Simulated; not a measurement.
C$_{3}$H$_{8}$OSi: several calculations on one system

Part 1: Relaxation

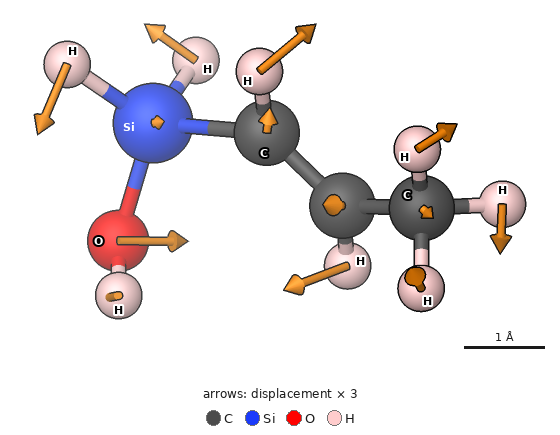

This is a relaxation of C3H8OSi. The starting structure is drawn; orange arrows show the displacements, magnified 3 times. The two geometries are superimposed by the best rigid fit.

The picture is a ball-and-stick view, seen at a tilt.

The run was meant to prepare an end point of a later path (torsion) calculation, from a guessed geometry; whether the relaxed structure still is that end point isn't judged here.

Level of theory: RKS PBE0-D4/def2-mTZVP. Settings: no spin polarisation; force threshold 0.015 eV/Å; at most 40 steps.

Describe the change and its energy.

After 13 accepted moves (14 points after the start) the energy has fallen by 7.39 kcal/mol. The largest force component goes from 2.7 to 0.011 eV/Å. The line search rejected the trial step at point 6 of the run, counted from 0. An H atom moves most after the best rigid fit: 0.35 Å. Largest moves by element: H 0.35 Å, O 0.33 Å, C 0.15 Å, Si 0.06 Å. Some distances before and after: H–Si 1.437 → 1.493 Å, C–H 1.134 → 1.095 Å, C–C 1.452 → 1.490 Å, C–H 1.054 → 1.091 Å. Among the angles between lasting bonds that change: Si–C–H 111.4° → 118.9°, C–Si–H 105.4° → 111.8°, C–C–H 118.0° → 111.7°. Among other motions, groups turn about O–Si by about 35°, C–Si by about 25°.

Part 2: Relaxation

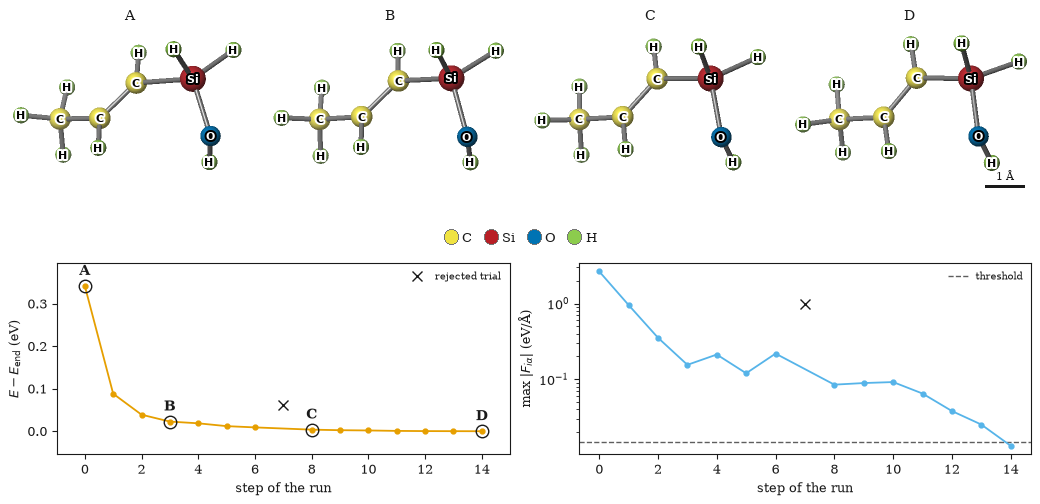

Frames of a relaxation of C₃H₈OSi, marked on the history of the run. The picture is a ball-and-stick view, seen at a tilt.

The run was meant to prepare an end point of a later path (torsion) calculation, from a guessed geometry; whether the relaxed structure still is that end point isn't judged here.

Method: RKS PBE0-D4/def2-mTZVP. Set-up: no spin polarisation; force threshold 0.015 eV/Å; at most 40 steps.

Describe the path.

The atom that moves furthest after the best rigid fit is an H atom (0.38 Å). By element the largest moves are H 0.38 Å, O 0.36 Å, C 0.19 Å, Si 0.05 Å. Near-neighbour distances that change, for instance: H–Si 1.437 → 1.493 Å, C–H 1.134 → 1.092 Å, C–C 1.452 → 1.490 Å, C–H 1.054 → 1.091 Å. Among the angles between lasting bonds that change: Si–C–H 111.4° → 119.0°, C–C–H 118.0° → 110.7°, C–Si–H 105.4° → 111.8°. Among other motions, groups turn about O–Si by about 35°, C–Si by about 25°. After 13 accepted moves (14 points after the start) the energy has fallen by 0.342 eV. The largest force component goes from 2.7 to 0.013 eV/Å. The line search rejected the trial step at point 7 of the run, counted from 0. From step 0 to 3: an H atom moves most (0.14 Å), energy −0.319 eV. From step 3 to 8: an H atom moves most (0.18 Å), energy −0.019 eV. From step 8 to 14: H atoms move most (0.13 Å), energy −0.004 eV.

| step | E − E(0), eV | largest force component, eV/Å | note |
| --- | --- | --- | --- |
| 0 | 0.0000 | 2.6524 |  |
| 1 | -0.2535 | 0.9557 |  |
| 2 | -0.3028 | 0.3533 |  |
| 3 | -0.3191 | 0.1550 |  |
| 4 | -0.3231 | 0.2122 |  |
| 5 | -0.3298 | 0.1200 |  |
| 6 | -0.3327 | 0.2184 |  |
| 7 | -0.2792 | 0.9814 | rejected |
| 8 | -0.3381 | 0.0849 |  |
| 9 | -0.3393 | 0.0891 |  |
| 10 | -0.3400 | 0.0918 |  |
| 11 | -0.3410 | 0.0648 |  |
| 12 | -0.3414 | 0.0381 |  |
| 13 | -0.3416 | 0.0252 |  |
| 14 | -0.3418 | 0.0132 |  |

Part 3: Path

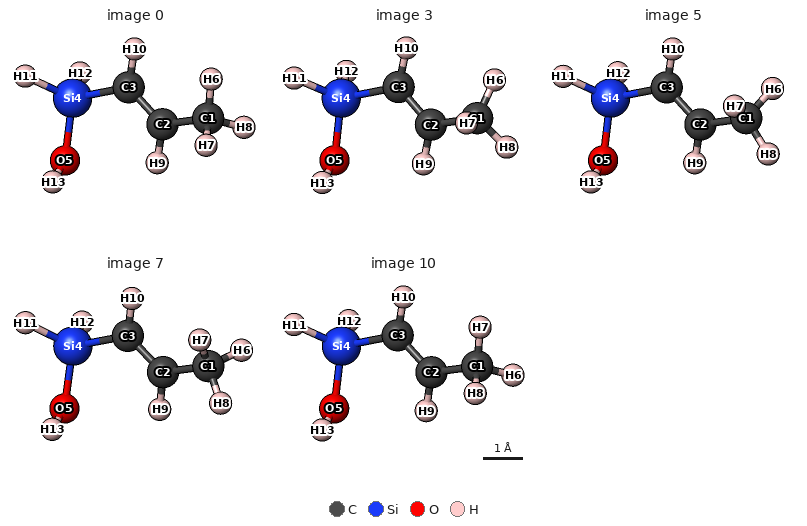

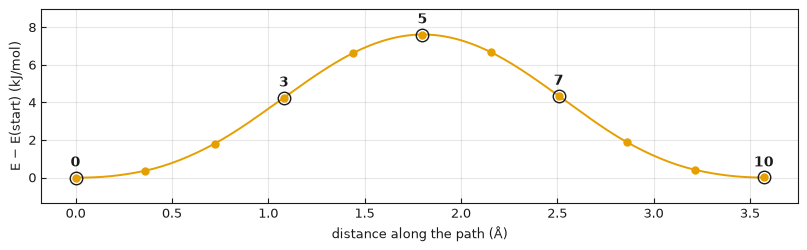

A nudged-elastic-band calculation for C₃H₈OSi. Images are numbered from 0 (start) to 10 (end). A ball-and-stick model, seen at a tilt.

The calculation used an electronic-structure code, RKS PBE0-D4/def2-mTZVP. Run with 9 movable images; climbing image; force threshold 0.05 eV/Å; iteration limit 40; starting path by image-dependent pair potential.

What happens along the path, and what is the barrier?

Answer. The motion is a rotation about the C1–C2 bond by about 120°. No bond forms or breaks between the ends. The barrier is about 7.6 kJ/mol in both directions, with image 5 at the top; the ends have the same energy. The band converged in 6 iterations. The largest component of the band force went from 0.51 to 0.026 eV/Å. The climbing image converged on the top of the path. Its vibrational analysis gives one imaginary mode (198i cm⁻¹), as a transition state must have.

Wall-clock times: PBE0-D4/def2-mTZVP relaxation (2 runs, 13 atoms), 54 to 55 s each; PBE0-D4/def2-mTZVP vibrational analysis, 3.2 min; PBE0-D4/def2-mTZVP path search (13 atoms), 3.7 min. They ran on 2 threads of Arm Neoverse V2. Launch command: `dft run input.yaml --threads 2 --pin off --max-ram 3072MiB --backend cpu --events-out ev --progress --plain --runs-dir out`. Each time covers all that its run computed. The hosts were shared with other jobs. The program was a development build.
